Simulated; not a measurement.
## CH2 on Rh(111), ontop start, 2x2 cell: work function, bands and core levels

Aim: how the adsorbate changes the work function, the valence spectrum and the core levels in CH2 on Rh(111), ontop start, 2x2 cell.

Calculated with an electronic-structure code; DFT, PBE, plane-wave PAW, scalar-relativistic; PAW set soft_1.

## (1) The structure

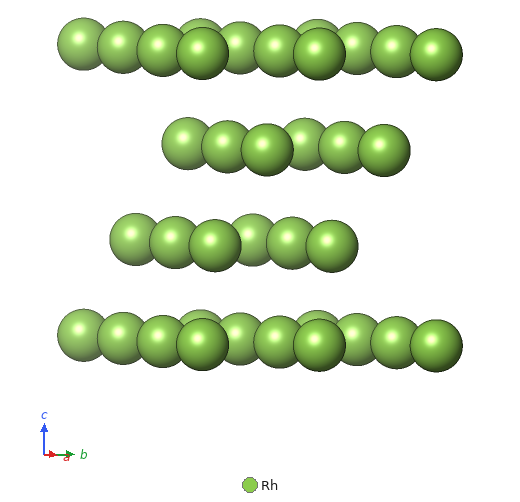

Start, viewed from the side, with the c axis up; rhodium green. 3×2×1 cells are drawn. Some periodic images of atoms are drawn too.

The cell holds 4 atoms: 4 Rh. Its edges and angles: a = 2.708 Å, b = 2.708 Å, c = 21.634 Å, α = 90.0°, β = 90.0°, γ = 60.0°. It derives from Rh. Vacuum lies along c.

Structure file:

```cif
data_structure
_symmetry_space_group_name_H-M 'P 1'
_symmetry_Int_Tables_number 1
_cell_length_a 2.7082
_cell_length_b 2.7082
_cell_length_c 21.6338
_cell_angle_alpha 90.000
_cell_angle_beta 90.000
_cell_angle_gamma 60.000
_cell_volume 137.41
loop_
_atom_site_label
_atom_site_type_symbol
_atom_site_fract_x
_atom_site_fract_y
_atom_site_fract_z
_atom_site_occupancy
Rh1 Rh 0.00000 0.00000 0.65332 1
Rh2 Rh 0.66667 0.66667 0.55111 1
Rh3 Rh 0.33333 0.33333 0.44889 1
Rh4 Rh 0.00000 0.00000 0.34668 1
```

## (2) The clean face

The clean face is the reference for what the added atoms change.

The input, input.yaml:

```yaml
crystal:
  lattice:
    - [2.7082189719, 0.0, 0.0]
    - [1.354109486, 2.3453864287, 0.0]
    - [0.0, 0.0, 21.633754593]
  atoms:
    - { symbol: Rh, position: [0.0, 0.0, 0.65331954] }
    - { symbol: Rh, position: [0.666666667, 0.666666667, 0.551106513] }
    - { symbol: Rh, position: [0.333333333, 0.333333333, 0.448893487] }
    - { symbol: Rh, position: [0.0, 0.0, 0.34668046] }
kpoints:
  mp_grid: { grid: [18, 18, 1] }
scf:
  occupations: { method: fermi_dirac, width: 0.05 }
  n_extra_bands: 12
hamiltonian:
  xc: pbe
  pseudopotentials: { kind: paw, paw: { folder: soft_1 } }
output:
  forces: true
  write_potential: true
  volumetric_format: []
  dos:
    projected: true
    de: 0.05
    e_range: [-30, 12]
    method: { smearing: { sigma: 0.1, scheme: gaussian } }
efield:
  axis: 3
  dipole_correction: true
relax:
  f_tol: 0.03
  max_steps: 50
  constraints: [{ sites: [2, 3] }]
```

Started as:

```bash
$ dft run input.yaml --threads 8 --pin off --max-ram 40960MiB --backend cuda --events-out ev --progress --plain --runs-dir out
```

Numbers of over 12 decimals in the logs are rounded to 6 here.

Output:

```text
The last accepted step is kept in <dir> (removed where the run ends without a failure and the disk answers)
scf.n_extra_bands = 12 over 34 filled bands (N_el = 68.0): the run solves 46 bands
Engine: dft, aarch64-unknown-linux-gnu
Pseudopotentials: kind: paw
Pseudopotential: Rh, paw, valence charge 17, recommended cutoff 420 eV (normal), soft_1/Rh.paw
Functional definition: PBE
  parameter kappa = 0.804
  parameter beta = 0.066725
  exchange = pbe_x(kappa = kappa, mu = beta*pi^2/3)
  correlation = pbe_c(beta = beta)
[...]
Crystal: 4 atoms, lattice volume = 137.414 Å³
Basis set: ecut = 420 eV, 2719 PW (Γ), exchange–correlation on 40×40×300 points (8 copies of the dense FFT grid, shifted against one another)
Bands: 46, of which v1, the nominal top of the filled ones, is band 34 counted from 1 (33 counted from 0)
Symmetry: 6 space group operations
k-points: 37 of 324 (time reversal used)
Non-local potential: Rh, projectors of the file, l = 0: 3, l = 1: 2, l = 2: 2, l = 3: 1
PAW form: soft (Blöchl's): semilocal exchange-correlation on the pseudo side does not see the compensation charge
PAW one-centre angular grid: Rh, 590 points (default); XC on 64 Gauss nodes
Initial density: superposition of atomic densities (neutral atoms: chi_scale 0, normalization atom)
Initial wavefunctions: pseudopotential atomic-orbital guess
[...]
Functional: x = pbe(κ = 0.804, μ = 0.219515), c = pbe(β = 0.066725)
SCF iter   1: F=—  HF=-25611.892623 eV  |F-HF|=—  |Δ(HF+E_count)|=         —  Δρ=6.58e-2  dr2=6.13e0  ethr=3.10e-3  p=0.000 e·Å  D=1.47e-13 V/Å  ΔV_dip=-0.00 eV  dr2_dipole=9.30e-7  V_vac-E_F(+/−)=5.75/5.75 eV  ⟨swp⟩=8.2  Hψ=7797  notcnv=0  defer=38
efield: sawtooth ramp at fractional position 0.9500 (placed from the atoms, in the widest stretch of the axis that holds none; the zero of the levels goes with the place), width 0.1000; the density the first Hamiltonian is built on has a dipole p = 0.000 e·Å; the dipole correction subtracts the counter field D = 1.47e-13 V/Å, which shifts the + side's vacuum level by -0.00 eV against the − side's; the planar-averaged density in the ramp window peaks in size at 3.0e-5 e/Å³
preconditioner: auto → LDOS  [metal: Δε(μ)=0.006 eV  Ē_g=8.371 eV  σ=0.050 eV  W_gap=0.03  n_scr=16 (ndim 8)  ℏωp=19.0 eV  f_vac=0.530  D(μ)=6.37/eV (n_scr^D=60)  β→1.0]
SCF iter   2: F=—  HF=-25612.843667 eV  |F-HF|=—  |Δ(HF+E_count)|=   9.51e-1  Δρ=7.87e-2  dr2=9.66e0  ethr=3.10e-3  p=-0.000 e·Å  D=-1.90e-5 V/Å  ΔV_dip=0.00 eV  dr2_dipole=2.50e-7  V_vac-E_F(+/−)=5.30/5.30 eV  ⟨swp⟩=3.1  Hψ=4559  notcnv=0  defer=108
[...]
SCF iter   9: F=-25610.123454 eV  HF=-25610.123454 eV  |F-HF|=5.70e-8  |Δ(HF+E_count)|=   2.64e-6  Δρ=2.18e-5  dr2=4.57e-7  ethr=2.38e-8  p=0.000 e·Å  D=1.35e-7 V/Å  ΔV_dip=-0.00 eV  dr2_dipole=6.70e-12  V_vac-E_F(+/−)=5.17/5.17 eV  ⟨swp⟩=13.8  Hψ=15849  notcnv=0
SCF 1 converged in 9 iterations: F = -25610.123454 eV  dr2 = 4.57e-7
  greatest PAW one-centre occupation: 1.000 electrons in one spin orbital (limit 2), on the Rh atom at site 1 (counted from 0), in its partial waves of l = 0
relax step   1: F+E_penalty+E_count = -25610.12345424 eV  Δ(F+E_penalty+E_count) = +0.000e0 eV  max|allowed force component| = 2.529e-1 eV/Å  Δτ_max = 0.0000 Å  (9 SCF iters, dr2 threshold 2.25e-5 eV, accepted)
[...]
iter 1 solved again at ethr=2.45e-3 eV; its pass at ethr=3.10e-3 eV (dr2=1.66e0 eV) is discarded
SCF iter   1: F=—  HF=-25610.154913 eV  |F-HF|=—  |Δ(HF+E_count)|=         —  Δρ=1.33e-2  dr2=1.59e0  ethr=2.45e-3  p=0.000 e·Å  D=8.54e-7 V/Å  ΔV_dip=-0.00 eV  dr2_dipole=6.54e-1  V_vac-E_F(+/−)=5.15/5.15 eV  ⟨swp⟩=1.0  Hψ=6406  notcnv=0  defer=51
efield: sawtooth ramp at fractional position 0.9500 (handed on by an earlier solve), width 0.1000; the density the first Hamiltonian is built on has a dipole p = 0.000 e·Å; the dipole correction subtracts the counter field D = 8.54e-7 V/Å, which shifts the + side's vacuum level by -0.00 eV against the − side's; the planar-averaged density in the ramp window peaks in size at 3.4e-5 e/Å³
preconditioner: auto → LDOS  [metal: Δε(μ)=0.018 eV  Ē_g=8.266 eV  σ=0.050 eV  W_gap=0.09  n_scr=16 (ndim 8)  ℏωp=19.0 eV  f_vac=0.540  D(μ)=6.58/eV (n_scr^D=74)  β→1.0]
[...]
SCF 2 converged in 7 iterations: F = -25610.129368 eV  dr2 = 1.04e-6
[...]
relax step   2: F+E_penalty+E_count = -25610.12936807 eV  Δ(F+E_penalty+E_count) = -5.914e-3 eV  max|allowed force component| = 2.348e-1 eV/Å  Δτ_max = 0.1274 Å  (7 SCF iters, dr2 threshold 4.00e-6 eV, accepted)
[...]
SCF 3 converged in 6 iterations: F = -25610.135335 eV  dr2 = 1.58e-6
relax step   3: F+E_penalty+E_count = -25610.13533461 eV  Δ(F+E_penalty+E_count) = -5.967e-3 eV  max|allowed force component| = 1.188e-2 eV/Å  Δτ_max = 0.0500 Å  (6 SCF iters, dr2 threshold 3.45e-6 eV, accepted)
[...]
SCF 4 converged in 4 iterations: F = -25610.135336 eV  dr2 = 2.95e-8
relax step   4: F+E_penalty+E_count = -25610.13533611 eV  Δ(F+E_penalty+E_count) = -1.498e-6 eV  max|allowed force component| = 1.173e-2 eV/Å  Δτ_max = 0.0000 Å  (4 SCF iters, accepted)
[...]
SCF converged after 4 iterations
Free energy (F): -25610.135336 eV
Harris-Foulkes:  -25610.135336 eV  (|F-HF|=1.17e-8)
Internal energy: -25610.080367 eV  (E = F + TS)
E sigma→0 (E₀):  -25610.107851 eV
Entropy (-TS):   -0.054969 eV (-13.742 meV/atom)
Fermi energy:    5.899022 eV
Dipole field:    D = 0.000626 V/Å  (p = 0.000475 e·Å, saw-weighted, corrected)
Work function:   Φ+ = 5.1427 eV   Φ− = 5.1562 eV
Levels:          The Fermi level and band energies are counted from a zero that moves with the ramp; work functions are not
--- Per-component energies (eV) ---
  E_band       = -1443.497681
  E_kinetic    = 2143.727288
  E_local      = -92879.244346  (includes V_loc(G=0)·N_el)
  E_nonlocal   = 1195.198434
  E_hartree    = 45130.553909
  E_xc         = -803.740651
  E_vxc        = -1008.143247  (∫ρ·V_xc dr)
  E_paw        = -14413.661693  (= ΣΔE_a)
  E_vpaw       = -1156.132639  (= ΣTr[D̂ρ^β])
  E_aug_tail   = 0.000319  (compensation charges beyond the density's cutoff)
  E_efield     = 0.000000  (sawtooth field / dipole correction)
  E_vefield    = 0.001324  (∫n·V_field dr)
  E_ewald      = 34017.086372
  E_smearing   = -0.054969  (= −TS)
  E_closure    = 0.000000  (closes the sum)
  Σ components = -25610.135336   (vs F -25610.135336, Δ=0.00e0)
--- Forces (eV/Å), atoms counted from 1 ---
  atom   1  Rh     0.00000000    -0.00000000     0.01172515
  atom   2  Rh    -0.00000000     0.00000000    -0.00649934
  atom   3  Rh     0.00000000    -0.00000000    -0.21231914
  atom   4  Rh    -0.00000000     0.00000000     0.20714715
  max |Σ_I F_I| component: 5.38e-5 eV/Å
--- Band table (eV; the first three rows and the last of 37) ---
  k-point 0: bands = [... 30 lower, 4.0252, 4.8633, 4.8633, 5.1747, 5.1747, 5.8820, 5.8820, 6.0542, ... 8 higher]
  k-point 1: bands = [... 30 lower, 3.9204, 4.8019, 4.8029, 5.1970, 5.2512, 5.4379, 5.8574, 5.8800, ... 8 higher]
  k-point 2: bands = [... 30 lower, 3.8693, 4.6714, 4.7006, 4.8688, 5.1499, 5.2193, 5.8607, 5.8751, ... 8 higher]
  k-point 36: bands = [... 30 lower, 4.8566, 4.8863, 5.7049, 6.0580, 6.1191, 6.1247, 12.6749, 12.8717, ... 8 higher]
--- Relaxed structure (4 steps of the walk, 4 accepted, 0 SCFs on fresh bases) ---
  F+E_penalty+E_count = -25610.13533611 eV   max|allowed force component| = 1.173e-2 eV/Å
  atoms:
    - { symbol: Rh, position: [6.103106775436686e-19, -1.2206213550873377e-18, 0.649744] }
    - { symbol: Rh, position: [0.666667, 0.666667, 0.548935] }
    - { symbol: Rh, position: [0.333333, 0.333333, 0.448893] }
    - { symbol: Rh, position: [0.0, 0.0, 0.346680] }
```

Run time: 3.1 s. Hardware: 1 × NVIDIA GB200 with 8 threads of Arm Neoverse V2, shared host; peak memory 1.3 GiB; 10 s of CPU time.

The steps of the relaxation:

```
step  energy less that of the first step (eV)  largest force component (eV/Å)
   1                                   0.0000                          0.2529
   2                                  -0.0059                          0.2348
   3                                  -0.0119                          0.0119
   4                                  -0.0119                          0.0117
```

The run keeps the 6 symmetry operations that it works with, so distortions that break them were not tested.

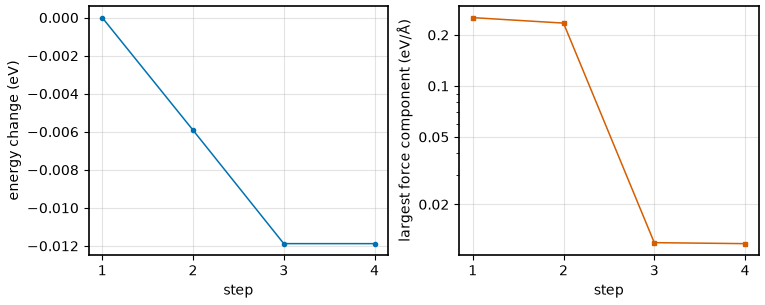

Energy and largest force along the relaxation.

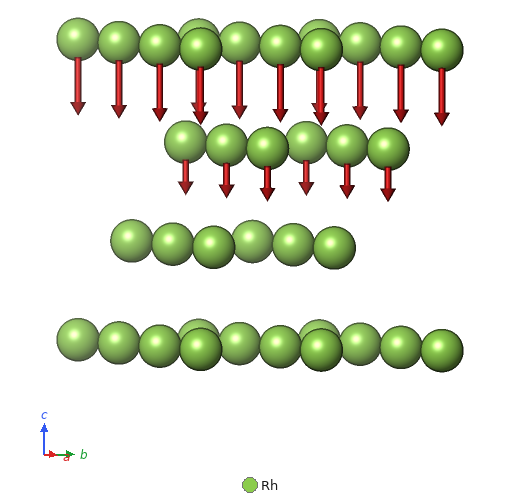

Displacements in the relaxation, exaggerated; the longest in the cell stands for 0.08 Å. 3×2×1 cells are drawn. Some periodic images of atoms are drawn too.

The atoms that moved most (Å):

```
atom     dx     dy      dz  length
 Rh1  0.000  0.000  -0.077   0.077
 Rh2  0.000  0.000  -0.047   0.047
```

Final coordinates:

```xyz
4
Lattice="2.7082 0.0000 0.0000 1.3541 2.3454 0.0000 0.0000 0.0000 21.6338" Properties=species:S:1:pos:R:3
Rh    0.0000    0.0000   14.0564
Rh    2.7082    1.5636   11.8755
Rh    1.3541    0.7818    9.7113
Rh    0.0000    0.0000    7.5000
```

This step gave:

```
free energy                                    : -25610.1353 eV
energy at zero smearing                        : -25610.1079 eV
smearing term TS                               : 0.05497 eV
Fermi energy                                   : 5.899 eV
symmetry operations                            : 6
zero of energy                                 : Fermi level
share of occupied states in no projected shell : 0.0113 of the occupied states in the window
DOS at the Fermi level                         : 6.622 states/eV/cell
work function, upper face                      : 5.143 eV
work function, lower face                      : 5.157 eV
```

The planar mean, electrostatic potential oscillates, so the rows of the table below give means over windows of 2 Å about each position, cut where the curve ends. Its maxima inside the range that stand out by 2 % of the span (Å: eV): 8.7: -0.484, 10.8: -1.07, 13.0: -0.673. Its minima: 7.5: -23.7, 9.7: -23.9, 11.8: -23.9, 14.0: -23.5.

From the Fermi level. Table of planar mean, electrostatic potential by z; means over each step:

```
z (Å)  planar mean, electrostatic potential (eV)
    0                                       5.15
    2                                       5.16
    4                                       5.14
    6                                       1.59
    8                                      -12.1
   10                                      -13.2
   12                                      -13.4
   14                                      -13.0
   16                                       4.17
   18                                       5.14
   20                                       5.14
```

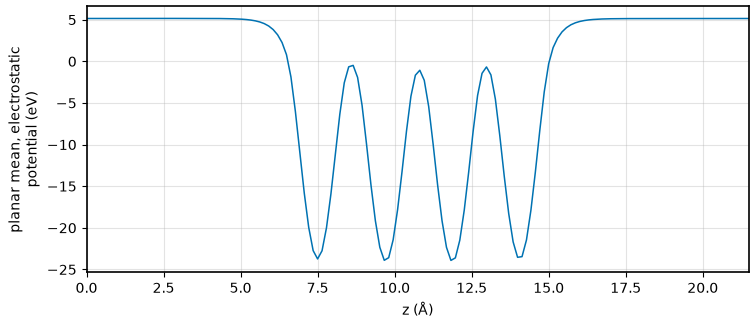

Planar mean, electrostatic potential, plotted against z.

The spectra weight each projected shell by its atomic cross section (Dirac–Hartree–Slater) and angular factor, for linear light with the analyser at 0° from the polarisation. Broadening, on top of any smearing of the DOS itself: a Gaussian of 0.1 eV and a Lorentzian of 0.05 eV plus 0.03 times the binding energy (full widths), Fermi edge at 300 K. Each atom is damped by exp[−depth/(λ cos θ)], θ = 60° from the normal, λ from the universal curve. Curves are cut 10 eV under the photon energy, above any shell that the free atom's threshold puts out of reach, or at the lower edge of the window: 9.1 eV at 21.2 eV, 9.1 eV at 150 eV, 9.1 eV at 1486.7 eV and 9.1 eV at 5414.7 eV. Dipole terms alone, which is rough above 3 keV; no background, satellites or final-state effects.

Share of each shell in the spectrum's area (%), by photon energy:

```
shell  21.2 eV  150 eV  1486.7 eV  5414.7 eV
Rh 5s      0.1     6.0        2.0       12.1
Rh 4d     99.7    93.9       97.9       87.6
```

Cross sections used, in Mb an electron:

```
shell  21.2 eV  150 eV  1486.7 eV  5414.7 eV
Rh 5s    0.015  0.0092     2.5e-4     2.2e-5
Rh 4d      3.0   0.045     0.0015     2.4e-5
```

At the Fermi level the DOS is 6.62 states/eV a cell, and on the broadened curves Rh 4d holds 93 % of the total there.

(Part 1 of 4 ends here.)

[Logs are printed without paths, hosts, clocks, repeated set-up lines and the standing remarks that a program may print on its own settings, such as how far it seeks lower states.]

[Hosts, paths, dates, database ids (printed as entryN), source tags and the programs' standing remarks are cut or masked in the printed files.]

[Maps of the electrostatic potential energy from the program leave out the sawtooth potential of an applied field or a dipole correction, so their vacuum need not be flat; work functions include it.]
